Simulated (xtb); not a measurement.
Calculation of the molecule and its ions, with input and output: SnNH₃OF₂

- system: SnNH₃OF₂
- method: GFN1-xTB, ALPB solvent hexane (xtb 6.7.1)

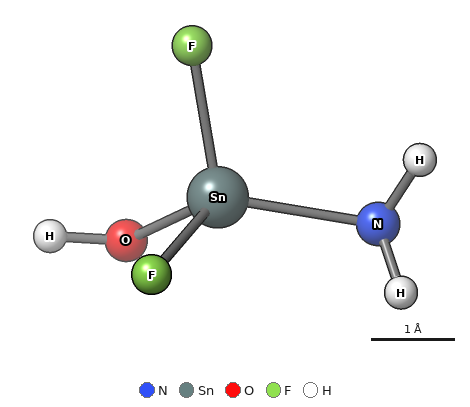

*The input geometry (ball-and-stick view, seen at a tilt). Sticks mark near contacts.*

Bond lengths as drawn: F–Sn 1.90 to 1.94 Å, H–N 1.01 to 1.03 Å, H–O 0.96 Å, N–Sn 1.99 Å and O–Sn 1.91 Å.

**The input (start.xyz)**
```
8
start
N     -0.37506300     1.61089900     0.08685400
Sn     0.19338900    -0.29147000    -0.02108400
O     -0.72693200    -1.55742400     1.07676900
F     -0.01928800    -1.05352800    -1.79257100
F      2.04075800    -0.42722900     0.39991200
H      0.44013100     2.21168600     0.03911900
H     -0.97340600     1.86006900    -0.70953200
H     -0.49378400    -2.45699300     0.85227200
```

Launched with:
```bash
xtb start.xyz --alpb hexane bar1M --vomega --uhf 0 > xtb.out
```

**The program's output**
```
* xtb version 6.7.1
   ID    Z sym.   atoms
    1    7 N      1
    2   50 Sn     2
    3    8 O      3
    4    9 F      4, 5
    5    1 H      6-8

           -------------------------------------------------
          |                Calculation Setup                |
           -------------------------------------------------

          program call               : xtb start.xyz --alpb hexane bar1M --vomega --uhf 0
          coordinate file            : start.xyz
          omp threads                :                     1

           -------------------------------------------------
          |                 G F N 1 - x T B                 |
           -------------------------------------------------

      * Hamiltonian:
        H0-scaling (s, p, d)           1.850000    2.250000    2.000000
        zeta-weighting                 0.000000
      * Dispersion:
        s8                             2.400000
        a1                             0.630000
        a2                             5.000000
        s9                             0.000000
      * Repulsion:
        kExp                           1.500000
        rExp                           1.000000
      * Coulomb:
        alpha                          2.000000
        third order                    atomic
        anisotropic                    false
      * Halogen bond correction:
        rad-scale                      1.300000
        damping                        0.440000

      * Solvation model:               ALPB
        Solvent                        hexane
        Parameter file                 internal GFN1-xTB/ALPB
        Dielectric constant                1.8800E+00
        Reference state                gsolv [1 bar gas/1 M solution]
        Free energy shift                  7.1907E-03 Eh       4.5123E+00 kcal/mol
        Temperature                        2.9815E+02 K
        Density                            6.6000E-01 kg/L
        Solvent mass                       8.6180E+01 g/mol
        Interaction kernel             P16
        Born radius scaling (c1)           1.4775E+00
        Born radii integrator          GBOBC
        Born offset                        0.0000E+00 a0       0.0000E+00 AA
        H-bond correction              false
        Ion screening                  false
        Surface tension                    1.0000E-05 Eh       1.5569E+01 dyn/cm
        Grid points                               230 per atom

          ...................................................
          :                      SETUP                      :
          :.................................................:
          :  # basis functions                  32          :
          :  # atomic orbitals                  31          :
          :  # shells                           17          :
          :  # electrons                        32          :
          :  # halogen bonds                     0          :
          :  max. iterations                   250          :
          :  Hamiltonian                  GFN1-xTB          :
          :  restarted?                      false          :
          :  GBSA solvation                   true          :
          :  PC potential                    false          :
          :  electronic temp.          300.0000000     K    :
          :  accuracy                    1.0000000          :
          :  -> integral cutoff          0.2500000E+02      :
          :  -> integral neglect         0.1000000E-07      :
          :  -> SCF convergence          0.1000000E-05 Eh   :
          :  -> wf. convergence          0.2000000E-04 e    :
          :  Broyden damping             0.4000000          :
          :  net charge                          0          :
          :  unpaired electrons                  0          :
          ...................................................

 iter      E             dE          RMSdq      gap      omega  full diag
   1    -22.2717652 -0.222718E+02  0.537E+00    2.62       0.0  T
   2    -22.3472927 -0.755275E-01  0.361E+00    3.66       1.0  T
   3    -22.3681620 -0.208694E-01  0.203E+00    3.14       1.0  T
   4    -22.3706790 -0.251697E-02  0.302E-01    3.31       1.0  T
   5    -22.3709126 -0.233614E-03  0.271E-02    3.28       1.3  T
   6    -22.3709149 -0.230838E-05  0.690E-03    3.27       5.1  T
   7    -22.3709151 -0.240329E-06  0.161E-03    3.27      22.0  T
   8    -22.3709152 -0.135172E-07  0.329E-04    3.28     107.6  T
   9    -22.3709152 -0.957172E-10  0.151E-04    3.28     234.7  T
  10    -22.3709152 -0.408065E-10  0.307E-05    3.28    1151.4  T

   *** convergence criteria satisfied after 10 iterations ***

         #    Occupation            Energy/Eh            Energy/eV
      -------------------------------------------------------------
         1        2.0000           -0.9732864             -26.4845
       ...           ...                  ...                  ...
        10        2.0000           -0.5370839             -14.6148
        11        2.0000           -0.5283451             -14.3770
        12        2.0000           -0.5252040             -14.2915
        13        2.0000           -0.5248203             -14.2811
        14        2.0000           -0.5196831             -14.1413
        15        2.0000           -0.5182363             -14.1019
        16        2.0000           -0.4808038             -13.0833 (HOMO)
        17                         -0.3604442              -9.8082 (LUMO)
        18                         -0.1661704              -4.5217
        19                         -0.1517420              -4.1291
        20                         -0.1271135              -3.4589
        21                         -0.1033429              -2.8121
       ...                                ...                  ...
        31                          0.8169860              22.2313
      -------------------------------------------------------------
                  HL-Gap            0.1203596 Eh            3.2752 eV
             Fermi-level           -0.4206240 Eh          -11.4458 eV

 SCC (total)                   0 d,  0 h,  0 min,  0.013 sec
 SCC setup                      ...        0 min,  0.000 sec (  3.495%)
 Dispersion                     ...        0 min,  0.000 sec (  0.395%)
 classical contributions        ...        0 min,  0.000 sec (  0.132%)
 integral evaluation            ...        0 min,  0.003 sec ( 24.561%)
 iterations                     ...        0 min,  0.004 sec ( 27.905%)
 molecular gradient             ...        0 min,  0.005 sec ( 41.757%)
 printout                       ...        0 min,  0.000 sec (  1.564%)

         :::::::::::::::::::::::::::::::::::::::::::::::::::::
         ::                     SUMMARY                     ::
         :::::::::::::::::::::::::::::::::::::::::::::::::::::
         :: total energy             -22.306098653811 Eh    ::
         :: total w/o Gsasa/hb       -22.308293354310 Eh    ::
         :: gradient norm              0.042653719945 Eh/a0 ::
         :: HOMO-LUMO gap              3.275151884509 eV    ::
         ::.................................................::
         :: SCC energy               -22.370915156843 Eh    ::
         :: -> electrostatic           0.092363118893 Eh    ::
         :: -> Gsolv                  -0.004271208735 Eh    ::
         ::    -> Gelec               -0.006465909234 Eh    ::
         ::    -> Gsasa               -0.004996034541 Eh    ::
         ::    -> Ghb                  0.000000000000 Eh    ::
         ::    -> Gshift               0.007190735040 Eh    ::
         :: repulsion energy           0.066805862295 Eh    ::
         :: dispersion energy         -0.001989359262 Eh    ::
         :: halogen bond corr.         0.000000000000 Eh    ::
         :: add. restraining           0.000000000000 Eh    ::
         :: total charge               0.000000000000 e     ::
         :::::::::::::::::::::::::::::::::::::::::::::::::::::

           -------------------------------------------------
          |        vertical delta SCC IP calculation        |
           -------------------------------------------------

 iter      E             dE          RMSdq      gap      omega  full diag
   1    -21.7556136 -0.217556E+02  0.262E+00    3.28       0.0  T
   2    -21.6019836  0.153630E+00  0.384E+00    3.69       1.0  T
   3    -21.7770471 -0.175063E+00  0.154E+00    3.44       1.0  T
   4    -21.7923177 -0.152707E-01  0.698E-01    3.65       1.0  T
   5    -21.7936832 -0.136548E-02  0.504E-01    3.73       1.0  T
   6    -21.7946275 -0.944264E-03  0.378E-01    3.81       1.0  T
   7    -21.7964762 -0.184872E-02  0.146E-01    3.80       1.0  T
   8    -21.7965496 -0.733844E-04  0.137E-01    3.77       1.0  T
   9    -21.7967719 -0.222281E-03  0.527E-02    3.78       1.0  T
  10    -21.7968147 -0.427927E-04  0.999E-03    3.78       3.5  T
  11    -21.7968159 -0.127545E-05  0.513E-03    3.78       6.9  T
  12    -21.7968162 -0.306141E-06  0.130E-03    3.78      27.2  T
  13    -21.7968163 -0.111101E-07  0.882E-04    3.78      40.1  T
  14    -21.7968163 -0.935736E-08  0.232E-05    3.78    1524.7  T
  15    -21.7968163  0.517275E-11  0.300E-05    3.78    1179.7  T
     SCC iter.                  ...        0 min,  0.005 sec
     gradient                   ...        0 min,  0.005 sec
------------------------------------------------------------------------
empirical IP shift (eV):    4.8455
delta SCC IP (eV):   10.7765
------------------------------------------------------------------------
           -------------------------------------------------
          |        vertical delta SCC EA calculation        |
           -------------------------------------------------

 iter      E             dE          RMSdq      gap      omega  full diag
   1    -22.6052619 -0.226053E+02  0.370E+00    5.87       0.0  T
   2    -22.6461174 -0.408555E-01  0.156E+00    5.20       1.0  T
   3    -22.6496782 -0.356082E-02  0.789E-01    4.80       1.0  T
   4    -22.6500174 -0.339160E-03  0.310E-01    4.62       1.0  T
   5    -22.6500643 -0.469093E-04  0.467E-02    4.64       1.0  T
   6    -22.6500703 -0.598141E-05  0.169E-02    4.65       2.1  T
   7    -22.6500703 -0.534564E-07  0.715E-03    4.65       4.9  T
   8    -22.6500704 -0.108654E-06  0.588E-04    4.65      60.2  T
   9    -22.6500704 -0.306131E-08  0.103E-04    4.65     342.1  T
  10    -22.6500704 -0.208793E-10  0.537E-06    4.65    6581.4  T
     SCC iter.                  ...        0 min,  0.003 sec
     gradient                   ...        0 min,  0.006 sec
------------------------------------------------------------------------
empirical EA shift (eV):    4.8455
delta SCC EA (eV):    2.7507
------------------------------------------------------------------------

------------------------------------------------------------------------
Calculation of global electrophilicity index (IP+EA)²/(8·(IP-EA))
Global electrophilicity index (eV):    2.8500
------------------------------------------------------------------------
           -------------------------------------------------
          |                Property Printout                |
           -------------------------------------------------

    * Orbital Energies and Occupations

         #    Occupation            Energy/Eh            Energy/eV
      -------------------------------------------------------------
         1        2.0000           -0.8048903             -21.9022
       ...           ...                  ...                  ...
         5        2.0000           -0.5876916             -15.9919
         6        2.0000           -0.4524659             -12.3122
         7        2.0000           -0.4348433             -11.8327
         8        2.0000           -0.3880104             -10.5583
         9        2.0000           -0.3878018             -10.5526
        10        2.0000           -0.3792458             -10.3198
        11        2.0000           -0.3707311             -10.0881
        12        2.0000           -0.3676030             -10.0030
        13        2.0000           -0.3661961              -9.9647
        14        2.0000           -0.3627231              -9.8702
        15        2.0000           -0.3612242              -9.8294
        16        2.0000           -0.3137793              -8.5384
        17        1.0000           -0.1983483              -5.3973 (HOMO)
        18                         -0.0275153              -0.7487 (LUMO)
        19                         -0.0051788              -0.1409
        20                          0.0238170               0.6481
        21                          0.0315975               0.8598
        22                          0.0792132               2.1555
        23                          0.1298031               3.5321
        24                          0.1995738               5.4307
        25                          0.2425493               6.6001
        26                          0.3615320               9.8378
        27                          0.5121460              13.9362
        28                          0.5482117              14.9176
       ...                                ...                  ...
        31                          0.9731094              26.4797
      -------------------------------------------------------------
                  HL-Gap            0.1708330 Eh            4.6486 eV
             Fermi-level           -0.1844978 Eh           -5.0204 eV

  Mulliken/CM5 charges         n(s)   n(p)   n(d)
     1N    -0.57231 -1.02308   1.540  4.032  0.000
     2Sn    0.63459  0.82030   1.900  1.025  0.440
     3O    -0.67644 -0.90172   1.729  4.947  0.000
     4F    -0.49507 -0.52252   1.864  5.631  0.000
     5F    -0.47512 -0.50529   1.857  5.619  0.000
     6H     0.15105  0.33961   0.849  0.000  0.000
     7H     0.14749  0.32983   0.853  0.000  0.000
     8H     0.28580  0.46287   0.714  0.000  0.000

Wiberg/Mayer (AO) data.
largest (>0.10) Wiberg bond orders for each atom

 ---------------------------------------------------------------------------
     #   Z sym  total        # sym  WBO       # sym  WBO       # sym  WBO
 ---------------------------------------------------------------------------
     1   7 N    2.871 --     6 H    0.984     7 H    0.983     2 Sn   0.569
                             3 O    0.109     4 F    0.106     5 F    0.103
     2  50 Sn   2.696 --     3 O    0.783     5 F    0.686     4 F    0.652
                             1 N    0.569
     3   8 O    1.931 --     8 H    0.911     2 Sn   0.783     1 N    0.109
     4   9 F    0.874 --     2 Sn   0.652     1 N    0.106
     5   9 F    0.907 --     2 Sn   0.686     1 N    0.103
     6   1 H    1.005 --     1 N    0.984
     7   1 H    1.006 --     1 N    0.983
     8   1 H    0.949 --     3 O    0.911
 ---------------------------------------------------------------------------

Topologies differ in total number of bonds
Writing topology from bond orders to xtbtopo.mol

 dipole moment from electron density (au)
     X       Y       Z
  -0.6485   1.3891  -0.1845  total (Debye):    3.925

           -------------------------------------------------
          | TOTAL ENERGY              -22.585253922363 Eh   |
          | GRADIENT NORM               0.161102043244 Eh/α |
          | HOMO-LUMO GAP               4.648602131912 eV   |
           -------------------------------------------------

------------------------------------------------------------------------
------------------------------------------------------------------------
 total:
 *  cpu-time:     0 d,  0 h,  0 min,  0.051 sec
 * ratio c/w:     1.000 speedup
 SCF:
 *  cpu-time:     0 d,  0 h,  0 min,  0.040 sec
 * ratio c/w:     0.999 speedup
```

**Standard error**
```
normal termination of xtb
```

**Results in brief**

- outcome: converged
- electrons treated: 32
- total energy: −22.306099 hartree
- dispersion energy: −0.001989 hartree
- solvation energy: −0.004271 hartree
- basis functions: 32
- hardware: 1 thread of Intel Xeon (Sapphire Rapids), 192 GiB of memory available, shared host
- peak memory: 0.077 GiB
